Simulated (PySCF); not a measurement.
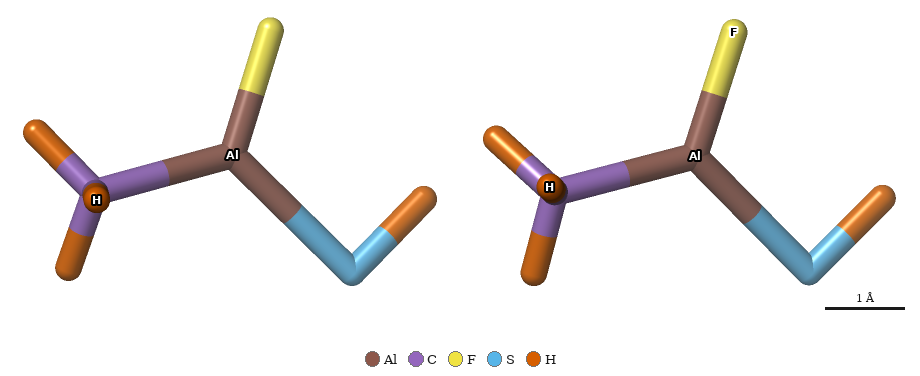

Two geometries of CH4AlFS, drawn at one scale. One is the start of a relaxation, the other its converged end. The picture is a stick view, seen from a free direction.

Theory: PySCF, RKS PBE0-D4/def2-TZVP, density fitting. 

> Which geometry has the lower energy?

The right one is the relaxed one. It is one of the separated products of a reaction. An H atom moves most after the best rigid fit: 0.19 Å. By element the largest moves are H 0.19 Å, F 0.15 Å, S 0.14 Å, Al 0.09 Å. C stays in place. Some distances before and after: Al–S 2.184 → 2.177 Å. Over 11 geometry steps the energy falls by 0.012 eV. The run took 3.7 min on 4 threads of Intel Xeon @ 2.50GHz, on a shared host.
